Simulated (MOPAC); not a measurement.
## Run report: C2H5FSi (charge +1), geometry relaxation (part 1 of 4)

System: C2H5FSi, charge +1, multiplicity 2.
Method: MNDOD, unrestricted (MOPAC 23.2.5).

The run did not end well. The geometry was optimised with MNDOD.

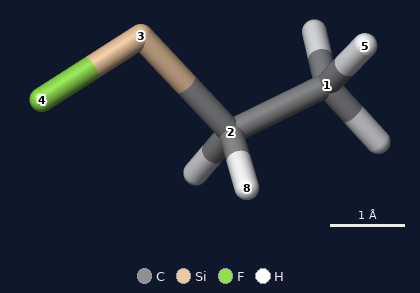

The structure as given in the input (stick view, seen at an oblique angle; atoms are numbered from 1 in the order of the input).

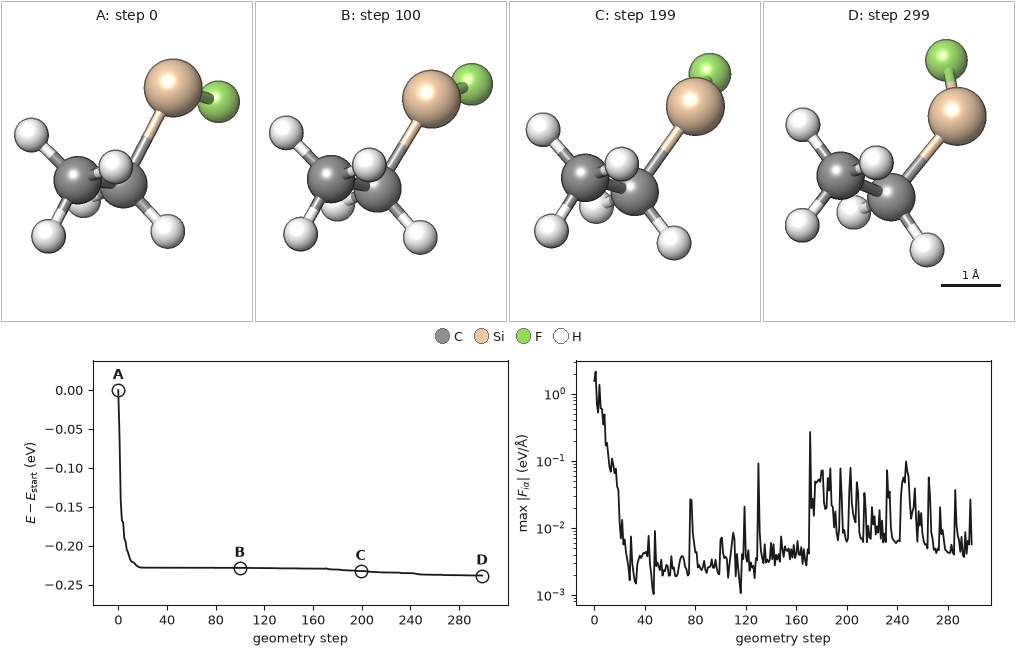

Frames of the relaxation (ball-and-stick view, seen at a tilt) above the curves, on which the letters mark them (steps are counted from 0).

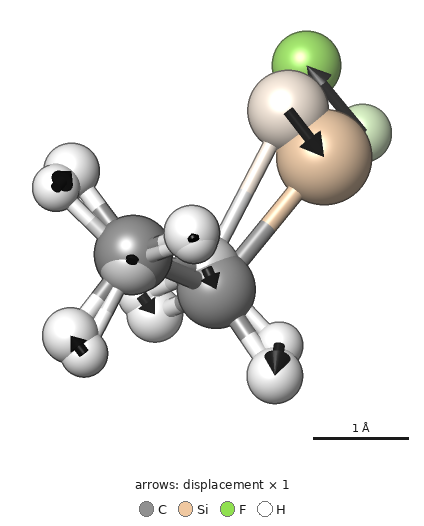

Start (faint) and end (solid) with the displacements as black arrows, at true length (ball-and-stick view, seen at a tilt). The two geometries are laid on each other by the best rigid fit. The relaxation stopped without meeting its thresholds, so the last structure isn't shown to be converged. The largest move after the best rigid fit is that of F4, 0.93 Å. Largest moves by element: F 0.93 Å, Si 0.62 Å, H 0.38 Å, C 0.25 Å. Distances before and after: C2–Si3 1.912 → 1.855 Å, Si3–F4 1.680 → 1.644 Å, C1–C2 1.530 → 1.544 Å, C2–H8 1.119 → 1.124 Å. Among the angles that change: C2–Si3–F4 105.7° → 124.8°. Over 299 geometry steps the energy falls by 0.238 eV. Largest force component: 1.6 eV/Å at the start, 0.0057 eV/Å at the end. (Atoms are counted from 1 in the order of the input.)

These pictures come from the run below.

**The input (c2h5fsi.mop)**
```
MNDOD GNORM=0.05 CYCLES=300 CHARGE=1 DISP UHF AUX(PRECISION=9) THREADS=1
job C2H5FSi

C -0.258400 1 1.183047 1 0.189986 1
C -0.206630 1 -0.344485 1 0.259726 1
Si 1.202195 1 -1.058841 1 -0.816840 1
F 1.096144 1 -2.728050 1 -0.654233 1
H -0.427798 1 1.545559 1 -0.848943 1
H -1.087684 1 1.579702 1 0.811020 1
H 0.681456 1 1.650418 1 0.561302 1
H -1.187630 1 -0.770194 1 -0.070347 1
H -0.069251 1 -0.669827 1 1.321312 1
```

Run as:
```bash
mopac c2h5fsi.mop
```

**Log**
```
MOPAC v23.2.5
MNDOD CALCULATION RESULTS

 *  MNDOD      - The MNDOD Hamiltonian to be used
 *  UHF        - UNRESTRICTED HARTREE-FOCK CALCULATION
 *
 *
 *
 *                 CHARGE ON SYSTEM = +1
 *
 *
 *
 *  THREADS=1  - MULTI-THREADING NOT USED
 *  CYCLES=    - DO A MAXIMUM OF 300 STEPS
 *  GNORM      - EXIT WHEN GRADIENT NORM DROPS BELOW 0.050
 *  AUX        - OUTPUT AUXILIARY INFORMATION
 *  DISP       - PRINT DISPERSION AND HYDROGEN BOND ENERGIES
MNDOD GNORM=0.05 CYCLES=300 CHARGE=1 DISP UHF AUX(PRECISION=9) THREADS=1
 job C2H5FSi

   ATOM   CHEMICAL          X               Y               Z
  NUMBER   SYMBOL      (ANGSTROMS)     (ANGSTROMS)     (ANGSTROMS)

     1       C         -0.25840000  *   1.18304700  *   0.18998600  *
     2       C         -0.20663000  *  -0.34448500  *   0.25972600  *
     3      Si          1.20219500  *  -1.05884100  *  -0.81684000  *
     4       F          1.09614400  *  -2.72805000  *  -0.65423300  *
     5       H         -0.42779800  *   1.54555900  *  -0.84894300  *
     6       H         -1.08768400  *   1.57970200  *   0.81102000  *
     7       H          0.68145600  *   1.65041800  *   0.56130200  *
     8       H         -1.18763000  *  -0.77019400  *  -0.07034700  *
     9       H         -0.06925100  *  -0.66982700  *   1.32131200  *

          CARTESIAN COORDINATES

    NO.       ATOM           X           Y           Z

     1         C         -0.2584      1.1830      0.1900
     2         C         -0.2066     -0.3445      0.2597
     3        Si          1.2022     -1.0588     -0.8168
     4         F          1.0961     -2.7281     -0.6542
     5         H         -0.4278      1.5456     -0.8489
     6         H         -1.0877      1.5797      0.8110
     7         H          0.6815      1.6504      0.5613
     8         H         -1.1876     -0.7702     -0.0703
     9         H         -0.0693     -0.6698      1.3213

           Empirical Formula: C2 H5 Si F  =     9 atoms

      MOLECULAR POINT GROUP   :   Cs

          UHF CALCULATION, NO. OF ALPHA ELECTRONS =   12
                           NO. OF BETA  ELECTRONS =   11

          Geometry optimization using EF

          DIAGONAL MATRIX USED AS START HESSIAN

 CYCLE:     1 TIME:   0.008 TIME LEFT:  2.00D  GRAD.:    66.241 HEAT:  120.8869
 CYCLE:     2 TIME:   0.008 TIME LEFT:  2.00D  GRAD.:    70.723 HEAT:  119.5658
 CYCLE:     3 TIME:   0.008 TIME LEFT:  2.00D  GRAD.:    27.164 HEAT:  117.6294
 CYCLE:     4 TIME:   0.000 TIME LEFT:  2.00D  GRAD.:    24.442 HEAT:  117.0181
 CYCLE:     5 TIME:   0.008 TIME LEFT:  2.00D  GRAD.:    42.919 HEAT:  116.9782
 CYCLE:     6 TIME:   0.008 TIME LEFT:  2.00D  GRAD.:    26.355 HEAT:  116.4901
 CYCLE:     7 TIME:   0.008 TIME LEFT:  2.00D  GRAD.:    27.905 HEAT:  116.4069
 CYCLE:     8 TIME:   0.000 TIME LEFT:  2.00D  GRAD.:    16.794 HEAT:  116.1574
 CYCLE:     9 TIME:   0.008 TIME LEFT:  2.00D  GRAD.:    16.445 HEAT:  116.0845
 CYCLE:    10 TIME:   0.008 TIME LEFT:  2.00D  GRAD.:     8.540 HEAT:  115.9590
 CYCLE:    11 TIME:   0.000 TIME LEFT:  2.00D  GRAD.:     7.566 HEAT:  115.8567
 CYCLE:    12 TIME:   0.008 TIME LEFT:  2.00D  GRAD.:     5.781 HEAT:  115.8049
 CYCLE:    13 TIME:   0.000 TIME LEFT:  2.00D  GRAD.:     3.946 HEAT:  115.7914
 CYCLE:    14 TIME:   0.000 TIME LEFT:  2.00D  GRAD.:     3.981 HEAT:  115.7716
 CYCLE:    15 TIME:   0.008 TIME LEFT:  2.00D  GRAD.:     5.621 HEAT:  115.7272
 CYCLE:    16 TIME:   0.000 TIME LEFT:  2.00D  GRAD.:     4.966 HEAT:  115.6864
 CYCLE:    17 TIME:   0.008 TIME LEFT:  2.00D  GRAD.:     2.577 HEAT:  115.6675
 CYCLE:    18 TIME:   0.000 TIME LEFT:  2.00D  GRAD.:     3.107 HEAT:  115.6446
 CYCLE:    19 TIME:   0.008 TIME LEFT:  2.00D  GRAD.:     1.949 HEAT:  115.6381
 CYCLE:    20 TIME:   0.008 TIME LEFT:  2.00D  GRAD.:     1.657 HEAT:  115.6302
 CYCLE:    21 TIME:   0.000 TIME LEFT:  2.00D  GRAD.:     0.662 HEAT:  115.6289
 CYCLE:    22 TIME:   0.000 TIME LEFT:  2.00D  GRAD.:     0.353 HEAT:  115.6283
 CYCLE:    23 TIME:   0.008 TIME LEFT:  2.00D  GRAD.:     0.575 HEAT:  115.6279
 CYCLE:    24 TIME:   0.000 TIME LEFT:  2.00D  GRAD.:     0.300 HEAT:  115.6278
 CYCLE:    25 TIME:   0.008 TIME LEFT:  2.00D  GRAD.:     0.300 HEAT:  115.6277
 CYCLE:    26 TIME:   0.000 TIME LEFT:  2.00D  GRAD.:     0.228 HEAT:  115.6276
 CYCLE:    27 TIME:   0.008 TIME LEFT:  2.00D  GRAD.:     0.130 HEAT:  115.6275
 CYCLE:    28 TIME:   0.000 TIME LEFT:  2.00D  GRAD.:     0.150 HEAT:  115.6274
 CYCLE:    29 TIME:   0.008 TIME LEFT:  2.00D  GRAD.:     0.110 HEAT:  115.6274
 CYCLE:    30 TIME:   0.000 TIME LEFT:  2.00D  GRAD.:     0.379 HEAT:  115.6272
 CYCLE:    31 TIME:   0.000 TIME LEFT:  2.00D  GRAD.:     0.165 HEAT:  115.6272
 CYCLE:    32 TIME:   0.008 TIME LEFT:  2.00D  GRAD.:     0.116 HEAT:  115.6271
 CYCLE:    33 TIME:   0.000 TIME LEFT:  2.00D  GRAD.:     0.075 HEAT:  115.6268
 CYCLE:    34 TIME:   0.008 TIME LEFT:  2.00D  GRAD.:     0.076 HEAT:  115.6267
 CYCLE:    35 TIME:   0.000 TIME LEFT:  2.00D  GRAD.:     0.112 HEAT:  115.6267
 CYCLE:    36 TIME:   0.008 TIME LEFT:  2.00D  GRAD.:     0.124 HEAT:  115.6267
 CYCLE:    37 TIME:   0.000 TIME LEFT:  2.00D  GRAD.:     0.131 HEAT:  115.6267
 CYCLE:    38 TIME:   0.008 TIME LEFT:  2.00D  GRAD.:     0.121 HEAT:  115.6267
 CYCLE:    39 TIME:   0.000 TIME LEFT:  2.00D  GRAD.:     0.134 HEAT:  115.6267
 CYCLE:    40 TIME:   0.000 TIME LEFT:  2.00D  GRAD.:     0.133 HEAT:  115.6267
 CYCLE:    41 TIME:   0.008 TIME LEFT:  2.00D  GRAD.:     0.134 HEAT:  115.6267
 CYCLE:    42 TIME:   0.000 TIME LEFT:  2.00D  GRAD.:     0.250 HEAT:  115.6266
 CYCLE:    43 TIME:   0.008 TIME LEFT:  2.00D  GRAD.:     0.186 HEAT:  115.6266
 CYCLE:    44 TIME:   0.000 TIME LEFT:  2.00D  GRAD.:     0.342 HEAT:  115.6265
 CYCLE:    45 TIME:   0.008 TIME LEFT:  2.00D  GRAD.:     0.135 HEAT:  115.6264
 CYCLE:    46 TIME:   0.000 TIME LEFT:  2.00D  GRAD.:     0.093 HEAT:  115.6263
 CYCLE:    47 TIME:   0.008 TIME LEFT:  2.00D  GRAD.:     0.064 HEAT:  115.6262
 CYCLE:    48 TIME:   0.000 TIME LEFT:  2.00D  GRAD.:     0.053 HEAT:  115.6261
 NUMERICAL PROBLEMS IN BRACKETING LAMBDA  -2530.3915973458388       -2530391.5973458388       -2530.3915973483690        1680251.9916034478        429.46784968347674
  GOING FOR FIXED STEP SIZE....
 NUMERICAL PROBLEMS IN BRACKETING LAMBDA  -2530.3915973458388       -2530391.5973458388       -2530.3915973483690        1680251.9916034478        429.46784968347674
  GOING FOR FIXED STEP SIZE....
 CYCLE:    49 TIME:   0.008 TIME LEFT:  2.00D  GRAD.:     0.491 HEAT:  115.6261
 CYCLE:    50 TIME:   0.000 TIME LEFT:  2.00D  GRAD.:     0.138 HEAT:  115.6260
 CYCLE:    51 TIME:   0.008 TIME LEFT:  2.00D  GRAD.:     0.106 HEAT:  115.6260
 CYCLE:    52 TIME:   0.000 TIME LEFT:  2.00D  GRAD.:     0.102 HEAT:  115.6260
 CYCLE:    53 TIME:   0.000 TIME LEFT:  2.00D  GRAD.:     0.092 HEAT:  115.6260
 CYCLE:    54 TIME:   0.008 TIME LEFT:  2.00D  GRAD.:     0.115 HEAT:  115.6260
 CYCLE:    55 TIME:   0.000 TIME LEFT:  2.00D  GRAD.:     0.081 HEAT:  115.6259
 CYCLE:    56 TIME:   0.008 TIME LEFT:  2.00D  GRAD.:     0.089 HEAT:  115.6259
 CYCLE:    57 TIME:   0.000 TIME LEFT:  2.00D  GRAD.:     0.099 HEAT:  115.6259
 CYCLE:    58 TIME:   0.008 TIME LEFT:  2.00D  GRAD.:     0.112 HEAT:  115.6258
[... 232 lines of further cycles ...]
 CYCLE:   291 TIME:   0.008 TIME LEFT:  2.00D  GRAD.:     0.185 HEAT:  115.3983
 CYCLE:   292 TIME:   0.008 TIME LEFT:  2.00D  GRAD.:     0.362 HEAT:  115.3973
 CYCLE:   293 TIME:   0.000 TIME LEFT:  2.00D  GRAD.:     0.192 HEAT:  115.3972
 CYCLE:   294 TIME:   0.008 TIME LEFT:  2.00D  GRAD.:     0.167 HEAT:  115.3971
 CYCLE:   295 TIME:   0.000 TIME LEFT:  2.00D  GRAD.:     0.408 HEAT:  115.3962
 CYCLE:   296 TIME:   0.008 TIME LEFT:  2.00D  GRAD.:     0.181 HEAT:  115.3964
 CYCLE:   297 TIME:   0.000 TIME LEFT:  2.00D  GRAD.:     0.221 HEAT:  115.3956
 CYCLE:   298 TIME:   0.008 TIME LEFT:  2.00D  GRAD.:     0.208 HEAT:  115.3951
 CYCLE:   299 TIME:   0.000 TIME LEFT:  2.00D  GRAD.:     1.197 HEAT:  115.3964
 CYCLE:   300 TIME:   0.008 TIME LEFT:  2.00D  GRAD.:     0.236 HEAT:  115.3948

          EXCESS NUMBER OF OPTIMIZATION CYCLES

          CURRENT VALUE OF GRADIENT NORM =    0.189787

          CURRENT VALUE OF GEOMETRY

 MNDOD GNORM=0.05 CYCLES=300 CHARGE=1 DISP UHF AUX(PRECISION=9) THREADS=1
 job C2H5FSi

  C    -0.25678220 +1   1.12463555 +1  -0.05687793 +1
  C    -0.19449864 +1  -0.30678034 +1   0.51976218 +1
 Si     1.21845577 +1  -1.26436608 +1  -0.20647246 +1
  F     1.06307900 +1  -2.47144482 +1  -1.31211695 +1
  H    -0.40945576 +1   1.11943573 +1  -1.15818089 +1
  H    -1.11191191 +1   1.66800733 +1   0.39678295 +1
  H     0.66561912 +1   1.70250147 +1   0.16964599 +1
  H    -1.15711137 +1  -0.85149120 +1   0.31982497 +1
  H    -0.06779204 +1  -0.26047219 +1   1.63508112 +1

 *                                                                            *
 *     Error and normal termination messages reported in this calculation     *
 *                                                                            *
 * EXCESS NUMBER OF OPTIMIZATION CYCLES                                       *
 * JOB ENDED NORMALLY                                                         *
 *                                                                            *

 TOTAL JOB TIME:             1.23 SECONDS

 == MOPAC DONE ==
```

**Trajectory as extended XYZ (Å, eV, eV/Å), 85 of the 300 frames kept, from step=0 to step=299**
```
9
Properties=species:S:1:pos:R:3:forces:R:3 step=0 energy=5.24215
C    -0.2584    1.1830    0.1900    0.1193   0.3965  -0.1339
C    -0.2066   -0.3445    0.2597    0.3927   0.6029  -0.3434
Si    1.2022   -1.0588   -0.8168   -1.3115  -1.5534   1.1061
F     1.0961   -2.7281   -0.6542    0.6088   1.0972  -0.5312
H    -0.4278    1.5456   -0.8489   -0.0153  -0.0330   0.0107
H    -1.0877    1.5797    0.8110   -0.0437  -0.0600   0.0474
H     0.6815    1.6504    0.5613   -0.0203  -0.0445   0.0181
H    -1.1876   -0.7702   -0.0703    0.0272  -0.2137  -0.2343
H    -0.0693   -0.6698    1.3213    0.2428  -0.1919   0.0603
9
Properties=species:S:1:pos:R:3:forces:R:3 step=4 energy=5.07265
C    -0.2538    1.2192    0.1575    0.1491   0.0056   1.3594
C    -0.2064   -0.3088    0.2754    0.2922  -0.0164  -0.1235
Si    1.1318   -1.0996   -0.7290    0.0540  -0.5610  -0.0230
F     1.1655   -2.7514   -0.7423    0.2152   0.2195  -0.1703
H    -0.4358    1.5558   -0.8620   -0.0984   0.2522  -0.7198
H    -1.0869    1.5879    0.8070    0.1859   0.0521  -0.2186
H     0.6920    1.6809    0.5463   -0.2926  -0.0747  -0.2081
H    -1.1643   -0.7636   -0.0730   -0.4149  -0.0690  -0.0279
H    -0.0423   -0.6565    1.3325   -0.0905   0.1918   0.1319
9
Properties=species:S:1:pos:R:3:forces:R:3 step=7 energy=5.03706
C    -0.2590    1.2329    0.1731    0.3481  -0.2167  -0.0837
C    -0.2067   -0.3065    0.2725    0.0224   0.2660   0.2640
Si    1.1219   -1.1199   -0.7163    0.0938  -0.0820  -0.0670
F     1.1877   -2.7620   -0.7641    0.1439  -0.0973  -0.1109
H    -0.4366    1.5665   -0.8712   -0.0057   0.0126  -0.0179
H    -1.0886    1.6128    0.7951   -0.1126   0.0950   0.1197
H     0.6900    1.6990    0.5319   -0.1844  -0.0749  -0.0347
H    -1.1785   -0.7516   -0.0677   -0.2014  -0.0066   0.0353
H    -0.0487   -0.6246    1.3466   -0.1042   0.1038  -0.1048
9
Properties=species:S:1:pos:R:3:forces:R:3 step=11 energy=5.02177
C    -0.2575    1.2436    0.1646   -0.0214  -0.0901  -0.0470
C    -0.2182   -0.2934    0.2894    0.0027   0.1227   0.0614
Si    1.1111   -1.1429   -0.6900    0.0132   0.0311  -0.0537
F     1.2220   -2.7813   -0.8099   -0.0058   0.0852   0.0248
H    -0.4363    1.5740   -0.8816    0.0341  -0.0544   0.0088
H    -1.0900    1.6436    0.7828    0.0296  -0.0352  -0.0142
H     0.6804    1.7126    0.5274    0.0579  -0.0104  -0.0051
H    -1.2041   -0.7264   -0.0304   -0.0892  -0.0336  -0.0120
H    -0.0695   -0.5787    1.3679   -0.0212  -0.0152   0.0369
9
Properties=species:S:1:pos:R:3:forces:R:3 step=14 energy=5.01841
C    -0.2509    1.2327    0.1550   -0.0108   0.0920   0.0741
C    -0.2215   -0.2971    0.3007   -0.1080  -0.0939  -0.0115
Si    1.1107   -1.1340   -0.6831   -0.0095  -0.0667   0.0072
F     1.2185   -2.7714   -0.8175    0.0287   0.0864  -0.0307
H    -0.4260    1.5542   -0.8944    0.0341  -0.0444   0.0036
H    -1.0838    1.6364    0.7698    0.0174   0.0382  -0.0249
H     0.6885    1.7019    0.5196    0.0050  -0.0125  -0.0389
H    -1.2134   -0.7272   -0.0195    0.0516  -0.0106   0.0259
H    -0.0792   -0.5802    1.3813   -0.0084   0.0114  -0.0047
9
Properties=species:S:1:pos:R:3:forces:R:3 step=18 energy=5.01454
C    -0.2446    1.2294    0.1476   -0.0136  -0.0321  -0.0257
C    -0.2354   -0.3019    0.3179    0.0170   0.0169   0.0101
Si    1.1039   -1.1339   -0.6634   -0.0133   0.0413   0.0128
F     1.2295   -2.7628   -0.8447    0.0035  -0.0192  -0.0065
H    -0.4072    1.5217   -0.9123   -0.0037   0.0093  -0.0119
H    -1.0743    1.6608    0.7455    0.0187   0.0245   0.0020
H     0.7033    1.6932    0.4962   -0.0053  -0.0168   0.0153
H    -1.2267   -0.7319    0.0056   -0.0051  -0.0145  -0.0030
H    -0.0948   -0.5681    1.4019    0.0018  -0.0093   0.0070
9
Properties=species:S:1:pos:R:3:forces:R:3 step=21 energy=5.01412
C    -0.2433    1.2262    0.1435    0.0010  -0.0043  -0.0024
C    -0.2382   -0.3038    0.3233   -0.0050   0.0019   0.0023
Si    1.1027   -1.1314   -0.6586    0.0009  -0.0031   0.0070
F     1.2304   -2.7594   -0.8508    0.0012   0.0017  -0.0041
H    -0.4020    1.5138   -0.9185   -0.0010   0.0034  -0.0026
H    -1.0691    1.6701    0.7374   -0.0014  -0.0004   0.0028
H     0.7064    1.6856    0.4937    0.0028  -0.0023   0.0009
H    -1.2289   -0.7366    0.0124   -0.0014  -0.0022  -0.0007
H    -0.0981   -0.5677    1.4082    0.0028   0.0051  -0.0031
9
Properties=species:S:1:pos:R:3:forces:R:3 step=25 energy=5.01409
C    -0.2431    1.2259    0.1423   -0.0009   0.0044   0.0018
C    -0.2392   -0.3038    0.3244   -0.0007  -0.0017  -0.0028
Si    1.1026   -1.1317   -0.6561    0.0027  -0.0010   0.0035
F     1.2310   -2.7590   -0.8536   -0.0018   0.0010  -0.0018
H    -0.4016    1.5131   -0.9200   -0.0017  -0.0010   0.0025
H    -1.0683    1.6710    0.7364    0.0027  -0.0004  -0.0030
H     0.7073    1.6844    0.4921   -0.0014  -0.0013  -0.0012
H    -1.2300   -0.7372    0.0147    0.0006  -0.0005  -0.0006
H    -0.0984   -0.5652    1.4096    0.0005   0.0005   0.0016
9
Properties=species:S:1:pos:R:3:forces:R:3 step=28 energy=5.01408
C    -0.2434    1.2259    0.1421    0.0009  -0.0010  -0.0004
C    -0.2392   -0.3039    0.3242    0.0015   0.0007   0.0004
Si    1.1034   -1.1317   -0.6553    0.0014  -0.0004   0.0013
F     1.2303   -2.7589   -0.8541   -0.0013  -0.0002  -0.0010
H    -0.4024    1.5133   -0.9200   -0.0016  -0.0012  -0.0006
H    -1.0683    1.6709    0.7364   -0.0002   0.0006   0.0009
H     0.7073    1.6842    0.4914   -0.0002   0.0014   0.0001
H    -1.2298   -0.7377    0.0147    0.0012   0.0003  -0.0004
H    -0.0979   -0.5647    1.4096   -0.0017  -0.0001  -0.0002
```
